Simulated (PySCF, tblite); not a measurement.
**C6H12GeSe: geometry, infrared bands and NMR shifts**

What infrared bands and NMR shifts should C6H12GeSe (`C[Se]/C=C1\C[CH2][GeH2][CH2]1`) show?

Programs: tblite 0.8.0 and PySCF 2.14.0, with density-fitted response routines of our own. Each step states its level of theory. These are calculated values for one molecule in the gas phase, unless marked as measured. Atoms are numbered from 0 throughout.

### Step 1. The starting structure

20 atoms, charge 0, multiplicity 1; geometry from: force field or distance geometry start.

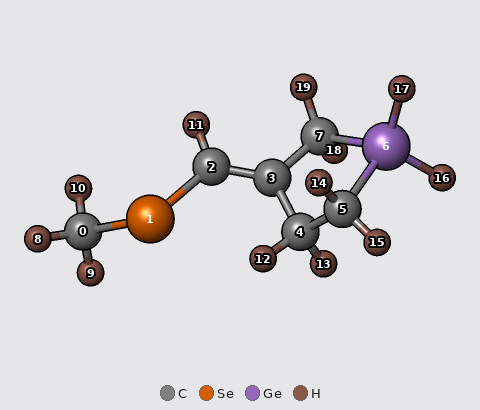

As it starts; carbon grey, selenium orange, germanium purple, hydrogen brown, atoms numbered; sticks join atoms by distance.

### Step 2. Relaxing the molecule with GFN2-xTB

The job: settings as JSON, then the geometry in Å.

```
{"job": {"kind": "relax", "xc": "GFN2-xTB", "basis": "xTB"}, "charge": 0, "multiplicity": 1}
C      4.034600    -0.113000    -0.622100
Se     2.216700    -0.494700    -1.248800
C      0.982300     0.697700    -0.419500
C     -0.201000     0.297200     0.076700
C     -0.697200    -1.094700     0.104100
C     -2.015900    -1.148500    -0.655300
Ge    -2.854100     0.403700     0.220600
C     -1.156600     1.241300     0.722300
H      4.804000    -0.345200    -1.395500
H      4.307500    -0.717400     0.266500
H      4.102000     0.979000    -0.434300
H      1.240000     1.761400    -0.375600
H      0.015800    -1.731800    -0.467300
H     -0.767800    -1.530900     1.107300
H     -1.940200    -0.860500    -1.709800
H     -2.631700    -2.010900    -0.407300
H     -3.579800    -0.098700     1.491300
H     -3.719000     1.222900    -0.712500
H     -1.041300     1.309100     1.817100
H     -1.103500     2.244600     0.229100
```

On the command line:

```sh
$ OMP_NUM_THREADS=1 python probes_run.py task.json out
```

The driver reads the jobs from task.json and runs them one after another.

Output:

```text
step      E/eV     max force
  0    -652.96049    2.441
  1    -653.17199    0.917
  2    -653.28679    0.817
  3    -653.35271    0.557
  4    -653.39184    0.459
  5    -653.41822    0.349
  6    -653.44164    0.353
  7    -653.46471    0.307
  8    -653.48023    0.297
  9    -653.49118    0.256
 10    -653.49987    0.195
 11    -653.50667    0.191
 12    -653.51128    0.152
 13    -653.51481    0.135
 14    -653.51823    0.156
 15    -653.52170    0.150
 16    -653.52498    0.125
 17    -653.52809    0.117
 18    -653.53136    0.119
 19    -653.53485    0.141
 20    -653.53801    0.122
 21    -653.54052    0.118
 22    -653.54272    0.112
 23    -653.54496    0.106
 24    -653.54751    0.121
 25    -653.55031    0.113
 26    -653.55303    0.120
 27    -653.55545    0.138
 28    -653.55771    0.134
 29    -653.55998    0.110
 30    -653.56212    0.104
 31    -653.56408    0.114
 32    -653.56596    0.103
 33    -653.56784    0.122
 34    -653.56978    0.102
 35    -653.57196    0.122
 36    -653.57446    0.114
 37    -653.57707    0.142
 38    -653.57923    0.125
 39    -653.58068    0.091
 40    -653.58178    0.076
 41    -653.58289    0.101
 42    -653.58414    0.131
 43    -653.58537    0.115
 44    -653.58630    0.073
 45    -653.58697    0.061
 46    -653.58759    0.056
 47    -653.58828    0.065
 48    -653.58897    0.060
 49    -653.58955    0.062
 50    -653.59003    0.061
 51    -653.59053    0.057
 52    -653.59114    0.061
 53    -653.59182    0.076
 54    -653.59248    0.067
 55    -653.59311    0.054
 56    -653.59376    0.081
 57    -653.59468    0.108
 58    -653.59583    0.096
 59    -653.59690    0.073
 60    -653.59773    0.058
 61    -653.59853    0.079
 62    -653.59962    0.109
 63    -653.60112    0.127
 64    -653.60272    0.101
 65    -653.60406    0.091
 66    -653.60503    0.084
 67    -653.60553    0.168
 68    -653.60695    0.084
 69    -653.60821    0.045
 70    -653.60974    0.072
 71    -653.61088    0.090
 72    -653.61192    0.078
 73    -653.61329    0.068
 74    -653.61418    0.052
 75    -653.61467    0.060
 76    -653.61530    0.061
 77    -653.61602    0.059
 78    -653.61675    0.050
 79    -653.61739    0.061
 80    -653.61805    0.063
 81    -653.61874    0.074
 82    -653.61987    0.076
 83    -653.62127    0.070
 84    -653.62222    0.068
 85    -653.62274    0.058
 86    -653.62346    0.050
 87    -653.62397    0.069
 88    -653.62453    0.051
 89    -653.62489    0.045
 90    -653.62524    0.048
 91    -653.62570    0.050
 92    -653.62626    0.077
 93    -653.62698    0.084
 94    -653.62784    0.067
 95    -653.62876    0.070
 96    -653.62947    0.104
 97    -653.63048    0.068
 98    -653.63155    0.065
 99    -653.63245    0.060
100    -653.63363    0.072
101    -653.63477    0.082
102    -653.63618    0.081
103    -653.63699    0.058
104    -653.63728    0.121
105    -653.63803    0.048
106    -653.63864    0.040
107    -653.63943    0.050
108    -653.64001    0.046
109    -653.64053    0.052
110    -653.64107    0.050
111    -653.64168    0.045
112    -653.64224    0.035
113    -653.64254    0.029
114    -653.64275    0.035
115    -653.64296    0.033
116    -653.64320    0.031
117    -653.64345    0.032
118    -653.64368    0.032
119    -653.64386    0.028
120    -653.64399    0.025
121    -653.64409    0.025
122    -653.64419    0.022
123    -653.64433    0.030
124    -653.64452    0.030
125    -653.64467    0.022
126    -653.64477    0.021
127    -653.64485    0.017
128    -653.64491    0.016
129    -653.64496    0.015
130    -653.64500    0.014
131    -653.64504    0.015
132    -653.64508    0.017
133    -653.64513    0.020
134    -653.64519    0.019
135    -653.64525    0.015
136    -653.64531    0.015
137    -653.64536    0.017
138    -653.64539    0.015
139    -653.64543    0.011
140    -653.64546    0.013
141    -653.64549    0.013
142    -653.64553    0.016
143    -653.64558    0.017
144    -653.64565    0.018
145    -653.64572    0.015
146    -653.64579    0.020
147    -653.64585    0.022
148    -653.64594    0.023
149    -653.64604    0.035
150    -653.64615    0.038
151    -653.64622    0.031
152    -653.64627    0.021
153    -653.64631    0.014
154    -653.64636    0.016
155    -653.64641    0.020
156    -653.64646    0.020
157    -653.64651    0.017
158    -653.64655    0.020
159    -653.64659    0.020
160    -653.64662    0.015
161    -653.64668    0.017
162    -653.64677    0.021
163    -653.64689    0.025
164    -653.64703    0.027
165    -653.64715    0.018
166    -653.64722    0.018
167    -653.64728    0.021
168    -653.64736    0.019
169    -653.64742    0.017
170    -653.64746    0.016
171    -653.64749    0.011
172    -653.64750    0.009
```

Step by step: (not every step is listed)

```tsv
step	energy from step 0 (eV)	largest force (eV/Å)
0	0.0000	2.4410
1	-0.2115	0.9168
2	-0.3263	0.8173
3	-0.3922	0.5573
4	-0.4313	0.4585
5	-0.4577	0.3493
6	-0.4811	0.3534
7	-0.5042	0.3066
8	-0.5197	0.2972
23	-0.5845	0.1064
38	-0.6187	0.1247
53	-0.6313	0.0756
68	-0.6465	0.0844
83	-0.6608	0.0704
98	-0.6711	0.0648
113	-0.6821	0.0292
128	-0.6844	0.0161
143	-0.6851	0.0168
158	-0.6861	0.0205
167	-0.6868	0.0206
168	-0.6869	0.0187
169	-0.6869	0.0175
170	-0.6870	0.0161
171	-0.6870	0.0110
172	-0.6870	0.0086
```

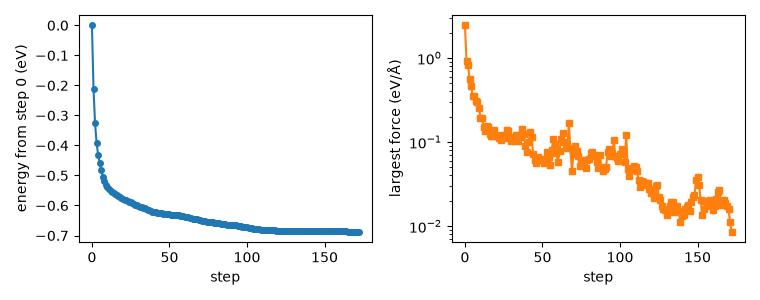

Energy and force, step by step.

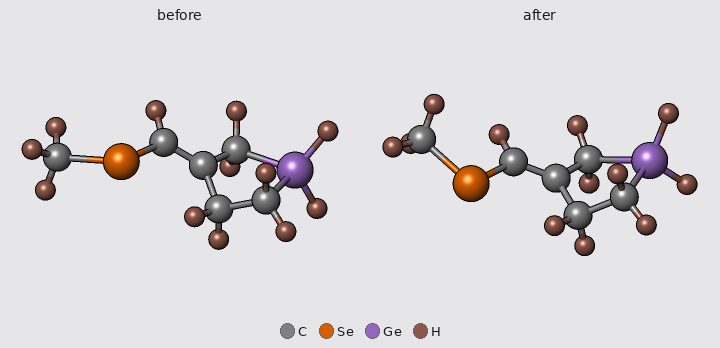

Before and after, at one scale.

Distances of close pairs at the start and the end, largest changes first:

```tsv
bond	before (Å)	after (Å)	change (Å)
Ge6–H16	1.547	1.507	-0.040
C7–H19	1.119	1.088	-0.031
Ge6–C7	1.958	1.988	+0.030
C0–H8	1.115	1.086	-0.029
C3–C4	1.478	1.501	+0.023
C0–H10	1.110	1.088	-0.023
C0–H9	1.109	1.087	-0.021
C4–H12	1.114	1.095	-0.019
```

The next job starts from the end point, and lists it.

### Step 3. Harmonic vibrations with GFN2-xTB

The job: settings as JSON, then the geometry in Å.

```
{"job": {"kind": "ir", "xc": "GFN2-xTB", "basis": "xTB"}, "charge": 0, "multiplicity": 1}
C      3.855549     0.292984    -0.941054
Se     2.373120    -0.955852    -0.729790
C      1.144206     0.285996     0.036102
C     -0.113332     0.013086     0.359959
C     -0.774661    -1.312067     0.117736
C     -2.049146    -1.081514    -0.699913
Ge    -2.772375     0.604389     0.056748
C     -1.045514     1.031094     0.945546
H      4.691019    -0.260134    -1.361085
H      4.127913     0.693922     0.032305
H      3.561247     1.091910    -1.617726
H      1.582090     1.260255     0.207131
H     -0.085053    -1.993147    -0.391936
H     -1.036964    -1.753538     1.084306
H     -1.790874    -0.932974    -1.748827
H     -2.718061    -1.937875    -0.643767
H     -3.915519     0.436148     1.024377
H     -3.219748     1.616546    -0.963543
H     -1.135394     0.865055     2.022170
H     -0.683651     2.046395     0.798530
```

Output:

```text
mode    cm-1     km/mol
  1      34.6      1.72
  2      46.5      0.99
  3      93.0      0.45
  4     130.9      0.06
  5     141.7      1.05
  6     188.8      0.38
  7     206.8      0.17
  8     252.5      5.00
  9     357.3     11.89
 10     397.2     22.05
 11     419.8     12.84
 12     506.3      3.22
 13     534.7     21.37
 14     575.2     16.36
 15     596.5     70.58
 16     609.9     28.88
 17     641.5     89.52
 18     694.7     24.46
 19     746.2      6.86
 20     763.3     35.72
 21     784.7    123.62
 22     839.8    266.59
 23     864.8      7.02
 24     879.0     19.72
 25     880.0      9.75
 26     928.0      6.79
 27    1022.7      2.73
 28    1059.7      9.23
 29    1112.7      1.60
 30    1117.4     39.83
 31    1141.1      1.36
 32    1169.1     34.02
 33    1239.6      1.40
 34    1254.8     13.15
 35    1286.7     11.94
 36    1299.3      0.68
 37    1436.5      8.59
 38    1436.9      3.74
 39    1439.4      3.92
 40    1453.6      1.45
 41    1466.1      2.40
 42    1674.8     16.99
 43    1929.1    336.37
 44    1999.6    512.40
 45    2925.6     14.65
 46    2930.2     80.27
 47    2939.3     38.02
 48    2972.6     45.81
 49    2996.7     11.59
 50    3001.3     36.69
 51    3002.4     11.77
 52    3011.1     16.37
 53    3031.6      8.21
 54    3037.7     30.87
```

Which atoms move in the most intense modes:

```tsv
cm⁻¹	km/mol	atoms
596	70.6	H16 43 %, C5 20 %, H17 16 %
642	89.5	C2 28 %, H17 19 %, C7 11 %
785	123.6	H11 20 %, C7 14 %, H19 14 %, C2 10 %
840	266.6	H16 47 %, H17 44 %
1929	336.4	H16 58 %, H17 41 %
2000	512.4	H17 58 %, H16 41 %
2930	80.3	H18 57 %, H12 24 %, H13 11 %
2973	45.8	H14 86 %
```

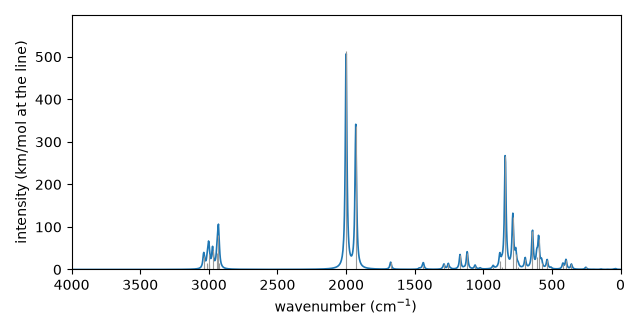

The infrared spectrum from these modes, unscaled. Lines are broadened to a width of 14 cm⁻¹ (Lorentzian).

### Step 4. Nuclear shieldings: PBE0/pcSseg-1

Same as in step 3 but for these lines:

```diff
@@ -1,2 +1,2 @@
-{"job": {"kind": "ir", "xc": "GFN2-xTB", "basis": "xTB"}, "charge": 0, "multiplicity": 1}
+{"job": {"kind": "nmr", "xc": "PBE0", "basis": "pcSseg-1"}, "charge": 0, "multiplicity": 1}
 C      3.855549     0.292984    -0.941054
```

With the program's defaults for keys left out, this is: GIAO PBE0/pcSseg-1 NMR shielding, non-relativistic, gas phase.

Output:

```text
coarse grid: 75496 points
cycle   1  E = -4712.9574372640  dE = -8.245e-01  |g| = 1.135e+00  |ddm| = 4.328e+00
cycle   2  E = -4712.9084132747  dE =  4.902e-02  |g| = 1.072e+00  |ddm| = 1.186e+00
cycle   3  E = -4713.0421550280  dE = -1.337e-01  |g| = 2.112e-01  |ddm| = 9.000e-01
cycle   4  E = -4713.0506351210  dE = -8.480e-03  |g| = 8.977e-02  |ddm| = 2.945e-01
cycle   5  E = -4713.0525791648  dE = -1.944e-03  |g| = 1.794e-02  |ddm| = 9.895e-02
cycle   6  E = -4713.0526424869  dE = -6.332e-05  |g| = 5.381e-03  |ddm| = 1.981e-02
cycle   7  E = -4713.0526495672  dE = -7.080e-06  |g| = 1.570e-03  |ddm| = 6.547e-03
final grid: 157824 points
cycle   8  E = -4713.0526203510  dE =  5.749e-07  |g| = 2.241e-03  |ddm| = 4.641e-03
cycle   9  E = -4713.0526182725  dE =  2.079e-06  |g| = 3.598e-03  |ddm| = 5.534e-03
cycle  10  E = -4713.0526214783  dE = -3.206e-06  |g| = 3.411e-04  |ddm| = 3.524e-03
cycle  11  E = -4713.0526215002  dE = -2.188e-08  |g| = 5.601e-05  |ddm| = 3.314e-04
cycle  12  E = -4713.0526215010  dE = -8.422e-10  |g| = 9.611e-06  |ddm| = 7.314e-05
converged SCF energy = -4713.0526215010

GIAO shielding tensors (ppm)
atom      isotropic    diamagn.    paramagn.     s11        s22        s33       span
  0 C      171.500     247.885     -76.386    150.712    173.979    189.808     39.096
  1 Se    1612.389    2999.865   -1387.476   1214.812   1528.328   2094.027    879.214
  2 C       57.546     254.909    -197.363    -23.206     85.579    110.265    133.472
  3 C       39.432     261.646    -222.214    -67.280     48.833    136.742    204.022
  4 C      149.654     246.035     -96.380    130.940    152.532    165.491     34.552
  5 C      174.430     250.093     -75.663    156.478    173.225    193.588     37.110
  6 Ge    1463.308    2754.470   -1291.162   1355.990   1449.797   1584.137    228.148
  7 C      165.818     246.049     -80.231    147.256    154.554    195.644     48.387
  8 H       30.026      27.736       2.289     24.188     26.600     39.289     15.101
  9 H       29.405      29.337       0.068     23.315     27.148     37.753     14.438
 10 H       29.357      29.802      -0.445     23.108     27.372     37.589     14.481
 11 H       26.166      35.488      -9.321     21.075     25.900     31.525     10.450
 12 H       29.192      31.783      -2.591     22.277     29.448     35.850     13.574
 13 H       29.839      30.769      -0.931     25.390     27.972     36.153     10.763
 14 H       30.701      30.396       0.306     24.963     29.058     38.083     13.120
 15 H       30.459      28.859       1.601     24.755     27.767     38.857     14.102
 16 H       27.566      28.642      -1.076     21.203     21.506     39.989     18.786
 17 H       27.614      28.509      -0.896     21.294     21.665     39.881     18.587
 18 H       29.742      29.391       0.350     23.939     27.790     37.496     13.557
 19 H       29.758      31.080      -1.322     24.739     29.083     35.453     10.714
```

Run time: 3.1 min. Hardware: 1 thread of Intel Xeon at 2.50GHz, shared host; peak memory 1.2 GiB.

The references, computed at this level on geometries of the same kind, shield at (ppm): 1H TMS 31.72, 13C TMS 186.9, 77Se Me2Se 1758, 73Ge GeMe4 1331. Their shielding less the atom's gives the shift. The references are single molecules in the gas phase. Atoms listed in one row are averaged.

```tsv
atoms	environment	σ (ppm)	δ (ppm)
C3	fully substituted alkene carbon	39.4	147.5
C2	alkene CH	57.5	129.4
C4	allylic sp3 CH2	149.7	37.3
C7	allylic sp3 CH2 bonded to Ge	165.8	21.1
C0	methyl carbon bonded to Se	171.5	15.4
C5	sp3 CH2 bonded to Ge	174.4	12.5
H11	hydrogen on an alkene CH	26.17	5.55
H16, H17	hydrogen on a germanium bonded to 2 C, in a 5-membered ring	27.59	4.13
H12, H13	hydrogen on an allylic sp3 CH2	29.52	2.20
H8, H9, H10	hydrogen on a methyl carbon bonded to Se	29.60	2.12
H18, H19	hydrogen on an allylic sp3 CH2 bonded to Ge	29.75	1.97
H14, H15	hydrogen on an sp3 CH2 bonded to Ge	30.58	1.14
Se1	selenium bonded to 2 C	1612	146
Ge6	germanium bonded to 2 C, 2 H, in a 5-membered ring	1463	-132
```

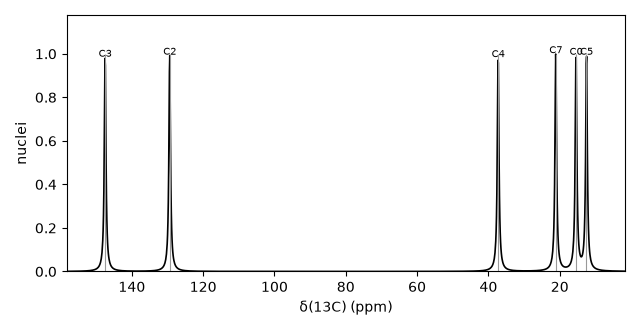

13C lines at the computed shifts, without couplings. Lines are broadened to a width of 0.54 ppm (Lorentzian).

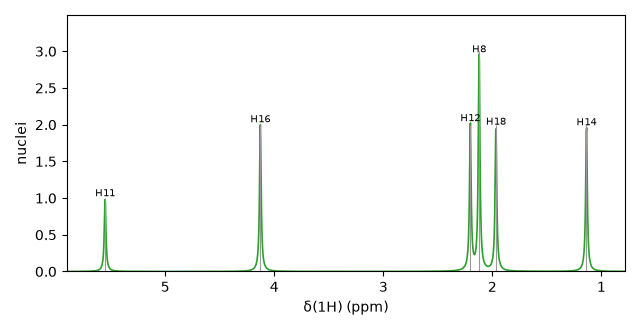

1H lines at the computed shifts, without couplings. Lines are broadened to a width of 0.02 ppm (Lorentzian).

The run also stored atomic charges by several schemes (e):

```tsv
atoms	Mulliken	IAO	Hirshfeld	ESP fit
C0	-0.35	-0.54	-0.13	-0.54
Se1	-0.07	0.19	0.05	-0.06
C2	-0.16	-0.32	-0.10	-0.41
C3	-0.31	0.00	-0.01	0.06
C4	-0.09	-0.26	-0.08	-0.03
C5	-0.45	-0.50	-0.15	-0.17
Ge6	0.41	0.61	0.34	0.33
C7	-0.33	-0.50	-0.15	-0.19
```

ESP fit charges:

C0 -0.54; Se1 -0.06; C2 -0.41; C3 0.06; C4 -0.03; C5 -0.17; Ge6 0.33; C7 -0.19; H8 0.23; H9 0.17; H10 0.18; H11 0.26; H12 0.06; H13 0.06; H14 0.06; H15 0.04; H16 -0.10; H17 -0.09; H18 0.07; H19 0.06

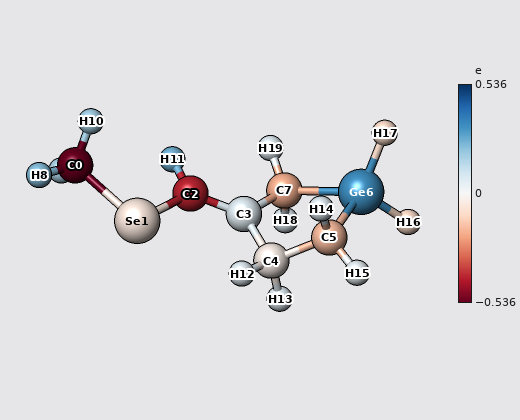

ESP fit charges, as colours on the atoms.

Mayer bond orders: C0–Se1 1.03, Se1–C2 1.05, C2–C3 1.84, C3–C4 1.02, C4–C5 1.00, C5–Ge6 0.96, Ge6–C7 0.93, C7–C3 1.01.

Ring of atoms C3, C4, C5, Ge6, C7: NICS(0) -4.1, NICS(1) -3.8, NICS(1)zz -1.4 ppm (means of both faces; NICS(1) differs between them: -4.9 and -2.8).

The fields below are evaluated on a grid from the run's orbitals.

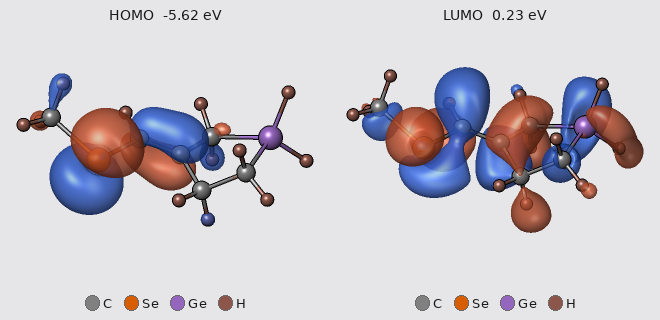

Frontier orbitals at PBE0/pcSseg-1; each surface holds 70 % of the orbital's density, blue and red mark the sign.

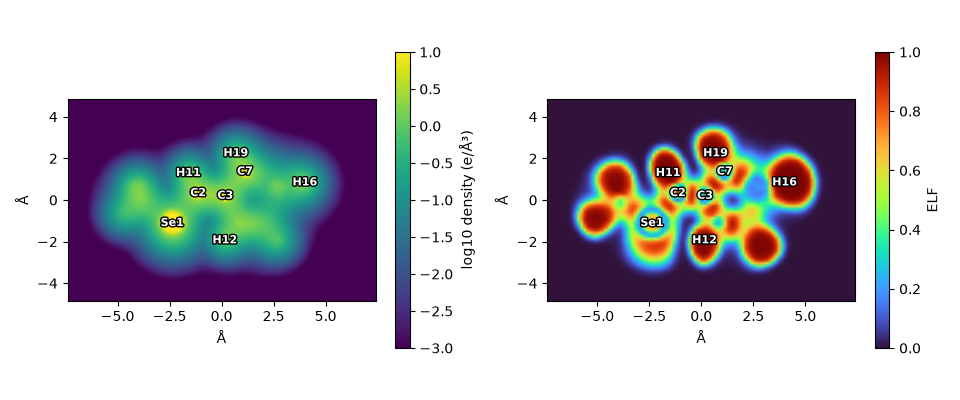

Density (left) and ELF (right) in a plane through or near 8 of the atoms.

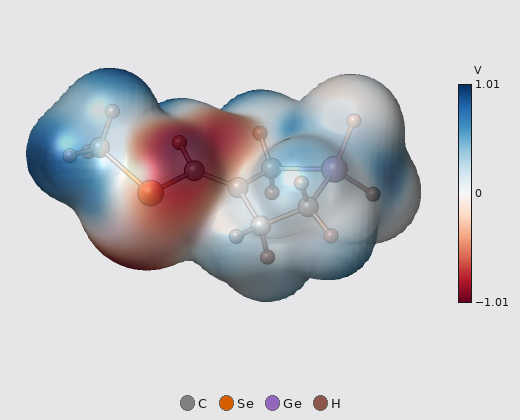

The potential that a unit positive charge feels on the 0.002 e/bohr³ surface, from -1.01 V near Se1 to 0.89 V near H11.

### Step 5. Outcome

```
                                                              quantity                                     value
                             strongest single infrared mode (GFN2-xTB)                     2000 cm⁻¹, 512 km/mol
                                          zero-point energy (GFN2-xTB)                             96.5 kcal/mol
                                13C shifts against TMS (PBE0/pcSseg-1)  147.5, 129.4, 37.3, 21.1, 15.4, 12.5 ppm
1H shifts against TMS (PBE0/pcSseg-1, means over atoms taken as alike)    5.55, 4.13, 2.20, 2.12, 1.97, 1.14 ppm
                             77Se shifts against Me2Se (PBE0/pcSseg-1)                                   146 ppm
                             73Ge shifts against GeMe4 (PBE0/pcSseg-1)                                  -132 ppm
                                 surface potential, least and greatest                        -1.01 V and 0.89 V
```

What this shows: The optimisation took 172 steps and gained 0.687 eV; among the close pairs (by a distance rule), Ge6–H16 changed most, from 1.547 to 1.507 Å. No mode is imaginary among the 54: a minimum at this level. The strongest single mode, at 2000 cm⁻¹, moves mainly H17 and H16. Unscaled tight-binding wavenumbers are off by several per cent, some by more. Its intensities can rank the bands wrongly. H11 (hydrogen on an alkene CH) lies farthest downfield among hydrogen, at 5.55 ppm; olefinic region. At PBE0/pcSseg-1: The largest span, 879 ppm, is at Se1, where the paramagnetic term is -1387 ppm. Spin-orbit coupling is left out, which matters for shieldings and couplings at and beside the heavy atoms.
